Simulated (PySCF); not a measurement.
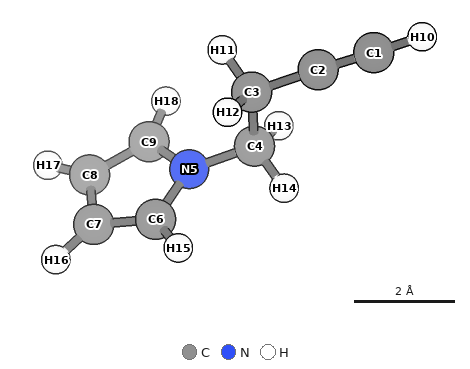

The structure (ball-and-stick view, seen at a tilt; atoms are numbered from 1 in the order of the input).

## Run report: C₈H₉N, spin–spin coupling calculation

C₈H₉N, SMILES C#CCCn1cccc1, computed with PBE0/6-31G indirect spin-spin coupling, non-relativistic, IEF-PCM dimethylsulfoxide (PySCF 2.14.0).

The geometry comes from this level: GFN2-xTB. It belongs to a series of runs on one base structure; here: solvent dimethylsulfoxide; PBE0/6-31G. Figures and captions count atoms from 1; the log counts them from 0 in places.

**Output**
```
coarse grid: 15336 points
cycle   1  E = -364.4334643674  dE =  1.723e+00  |g| = 4.288e-01  |ddm| = 4.344e+00
cycle   2  E = -364.4184702303  dE =  1.499e-02  |g| = 5.088e-01  |ddm| = 1.110e+00
cycle   3  E = -364.4834619175  dE = -6.499e-02  |g| = 1.151e-01  |ddm| = 6.394e-01
cycle   4  E = -364.4867014790  dE = -3.240e-03  |g| = 2.327e-02  |ddm| = 1.421e-01
cycle   5  E = -364.4867777863  dE = -7.631e-05  |g| = 1.583e-02  |ddm| = 3.384e-02
cycle   6  E = -364.4868401232  dE = -6.234e-05  |g| = 2.163e-03  |ddm| = 1.635e-02
cycle   7  E = -364.4868412290  dE = -1.106e-06  |g| = 5.751e-04  |ddm| = 3.190e-03
final grid: 149008 points
cycle   8  E = -364.4086776290  dE = -3.019e-05  |g| = 7.010e-03  |ddm| = 3.303e-02
cycle   9  E = -364.4086804779  dE = -2.849e-06  |g| = 6.472e-03  |ddm| = 1.536e-02
cycle  10  E = -364.4086914975  dE = -1.102e-05  |g| = 1.133e-03  |ddm| = 7.512e-03
cycle  11  E = -364.4086917907  dE = -2.932e-07  |g| = 1.905e-04  |ddm| = 1.111e-03
cycle  12  E = -364.4086917976  dE = -6.994e-09  |g| = 9.907e-05  |ddm| = 2.764e-04
cycle  13  E = -364.4086917999  dE = -2.217e-09  |g| = 2.994e-05  |ddm| = 1.018e-04
cycle  14  E = -364.4086918001  dE = -2.216e-10  |g| = 7.736e-06  |ddm| = 3.593e-05
```

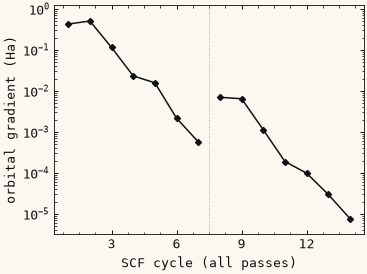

Convergence of the self-consistent field: orbital gradient against the SCF cycle. The dotted line marks the change from a coarse to the final integration grid. The first 7 cycles use a coarse grid, the final grid takes over at cycle 8, and the field converges after 14 cycles in all.

```
converged SCF energy = -364.4086918001

Indirect spin-spin couplings (Hz)
  i      j    bonds     total        FC       PSO       DSO        SD
  0 C    9 H    1    227.360   227.787    -1.015     0.588         -
  0 C   10 H    3      7.620     7.624     0.419    -0.423         -
  0 C   11 H    3      7.617     7.621     0.420    -0.423         -
  0 C   12 H    4     -0.526    -0.413    -0.022    -0.091         -
  0 C   13 H    4     -0.524    -0.411    -0.022    -0.091         -
  1 C    9 H    2     30.911    28.037     4.066    -1.192         -
  1 C   10 H    2    -14.558   -14.460    -0.042    -0.057         -
  1 C   11 H    2    -14.534   -14.435    -0.041    -0.058         -
  1 C   12 H    3      2.034     1.860     0.017     0.157         -
  1 C   13 H    3      2.040     1.865     0.017     0.157         -
  2 C    9 H    3      4.145     4.453     0.168    -0.476         -
  2 C   10 H    1    164.848   163.000     0.836     1.012         -
  2 C   11 H    1    164.890   163.042     0.835     1.012         -
  2 C   12 H    2     -3.990    -4.078     0.121    -0.033         -
  2 C   13 H    2     -3.972    -4.060     0.121    -0.033         -
  2 C   15 H    5     -0.394    -0.278     0.092    -0.208         -
  2 C   16 H    5     -0.395    -0.279     0.092    -0.208         -
  3 C    9 H    4     -3.361    -3.188     0.043    -0.216         -
  3 C   10 H    2     -7.292    -7.390     0.106    -0.009         -
  3 C   11 H    2     -7.302    -7.399     0.106    -0.008         -
  3 C   12 H    1    163.932   162.407     0.417     1.107         -
  3 C   13 H    1    163.952   162.427     0.418     1.107         -
  3 C   14 H    3      2.332     2.343    -0.065     0.054         -
  3 C   15 H    4      0.354     0.607     0.121    -0.374         -
  3 C   16 H    4      0.354     0.608     0.121    -0.374         -
  3 C   17 H    3      2.333     2.343    -0.065     0.054         -
  4 N   10 H    3     -0.893    -0.816     0.008    -0.085         -
  4 N   11 H    3     -0.898    -0.821     0.008    -0.085         -
  4 N   12 H    2      1.632     1.720    -0.045    -0.042         -
  4 N   13 H    2      1.627     1.715    -0.045    -0.042         -
  4 N   14 H    2     -2.199    -2.757     0.485     0.073         -
  4 N   15 H    3     -4.215    -4.421    -0.004     0.211         -
  4 N   16 H    3     -4.215    -4.421    -0.004     0.211         -
  4 N   17 H    2     -2.196    -2.754     0.484     0.074         -
  5 C   10 H    4     -0.277    -0.189     0.048    -0.136         -
  5 C   12 H    3      5.084     5.480     0.053    -0.449         -
  5 C   13 H    3      2.975     3.057    -0.226     0.144         -
  5 C   14 H    1    177.889   176.310     0.413     1.167         -
  5 C   15 H    2      2.719     4.017    -0.917    -0.381         -
  5 C   16 H    3      6.304     6.797     0.081    -0.573         -
  5 C   17 H    3      3.697     4.261     0.059    -0.623         -
  6 C   13 H    4     -0.353    -0.152     0.084    -0.286         -
  6 C   14 H    2      0.588     1.839    -0.804    -0.447         -
  6 C   15 H    1    163.678   162.082     0.585     1.010         -
  6 C   16 H    2     -1.060    -0.009    -0.660    -0.391         -
  6 C   17 H    3      7.229     7.750     0.065    -0.586         -
  7 C   12 H    4     -0.360    -0.158     0.084    -0.286         -
  7 C   14 H    3      7.227     7.748     0.065    -0.586         -
  7 C   15 H    2     -1.069    -0.018    -0.660    -0.391         -
  7 C   16 H    1    163.718   162.122     0.585     1.010         -
  7 C   17 H    2      0.593     1.844    -0.804    -0.447         -
  8 C   11 H    4     -0.279    -0.190     0.048    -0.137         -
  8 C   12 H    3      2.982     3.065    -0.227     0.145         -
  8 C   13 H    3      5.069     5.465     0.053    -0.449         -
  8 C   14 H    3      3.697     4.261     0.059    -0.623         -
  8 C   15 H    3      6.298     6.791     0.081    -0.573         -
  8 C   16 H    2      2.723     4.022    -0.918    -0.381         -
  8 C   17 H    1    177.915   176.336     0.412     1.167         -
  9 H   10 H    4     -5.618    -4.552     0.445    -1.511         -
  9 H   11 H    4     -5.621    -4.554     0.446    -1.513         -
  9 H   12 H    5     -0.315     0.238     0.106    -0.658         -
  9 H   13 H    5     -0.316     0.237     0.106    -0.659         -
  9 H   14 H    7     -0.324    -0.003     0.139    -0.459         -
  9 H   15 H    8     -0.375     0.003     0.196    -0.573         -
  9 H   16 H    8     -0.375     0.003     0.196    -0.573         -
  9 H   17 H    7     -0.323    -0.003     0.138    -0.458         -
 10 H   11 H    2    -22.975   -22.081     0.919    -1.813         -
 10 H   12 H    3      4.717     4.720     0.089    -0.092         -
 10 H   13 H    3     11.086    12.597     1.065    -2.576         -
 10 H   14 H    5     -0.462     0.051     0.365    -0.877         -
 10 H   15 H    6     -0.530    -0.002     0.308    -0.836         -
 10 H   16 H    6     -0.274     0.046     0.172    -0.493         -
 10 H   17 H    5      0.692     0.028    -0.483     1.147         -
 11 H   12 H    3     11.076    12.587     1.065    -2.576         -
 11 H   13 H    3      4.704     4.707     0.090    -0.093         -
 11 H   14 H    5      0.700     0.029    -0.489     1.160         -
 11 H   15 H    6     -0.273     0.046     0.172    -0.492         -
 11 H   16 H    6     -0.531    -0.002     0.308    -0.837         -
 11 H   17 H    5     -0.464     0.051     0.366    -0.880         -
 12 H   13 H    2    -20.373   -19.464     0.747    -1.656         -
 12 H   14 H    4     -1.356    -0.379     0.582    -1.559         -
 12 H   15 H    5     -0.574     0.349     0.528    -1.451         -
 12 H   16 H    5     -0.775    -0.082     0.389    -1.083         -
 12 H   17 H    4      0.455    -0.381    -0.707     1.542         -
 13 H   14 H    4      0.461    -0.370    -0.705     1.536         -
 13 H   15 H    5     -0.778    -0.084     0.389    -1.083         -
 13 H   16 H    5     -0.574     0.348     0.528    -1.450         -
 13 H   17 H    4     -1.360    -0.385     0.581    -1.555         -
 14 H   15 H    3      3.539     4.352     0.200    -1.013         -
 14 H   16 H    4     -0.428     1.050     0.720    -2.197         -
 14 H   17 H    4      0.838     2.377     0.773    -2.311         -
 15 H   16 H    3      4.128     4.866     0.233    -0.971         -
 15 H   17 H    4     -0.427     1.051     0.720    -2.198         -
 16 H   17 H    3      3.541     4.354     0.200    -1.012         -
```

This output came from the following input.

**The input**
```
{"job": {"kind": "j", "xc": "PBE0", "basis": "6-31G", "solvent": "dimethylsulfoxide"}, "charge": 0, "multiplicity": 1}
C     -4.043813    -0.563497     0.177159
C     -2.931170    -0.196179     0.418806
C     -1.566962     0.214730     0.673278
C     -0.596067    -0.524105    -0.267380
N      0.764560    -0.133367    -0.034790
C      1.396372     0.920178    -0.616905
C      2.656259     1.019130    -0.093857
C      2.791432    -0.014754     0.853089
C      1.608307    -0.700780     0.867473
H     -5.027628    -0.870915    -0.016046
H     -1.308937    -0.004993     1.713236
H     -1.475864     1.293845     0.519609
H     -0.691358    -1.602746    -0.110376
H     -0.860718    -0.302790    -1.305794
H      0.908078     1.512502    -1.366466
H      3.400598     1.744107    -0.358972
H      3.658398    -0.228240     1.447076
H      1.309754    -1.555808     1.442643
```

The first line tells a small driver script what to run in PySCF; the rest is the geometry in Å.

Run as:
```bash
OMP_NUM_THREADS=1 python <driver script> task.json out
```

**Key numbers**

| quantity | value |
| --- | --- |
| outcome | converged |
| total energy | −364.408692 hartree |
| HOMO | −6.03 eV |
| LUMO | 1.18 eV |
| dipole moment | 1.93 D |
| hardware | 1 CPU thread, shared host |
| wall time | 16 s |
| peak memory | 0.72 GiB |

**Notes**

Settings chosen away from the usual ones: solvent dimethylsulfoxide; PBE0/6-31G.

Hardware: one thread of Arm Neoverse V1. The machine was shared with other jobs.
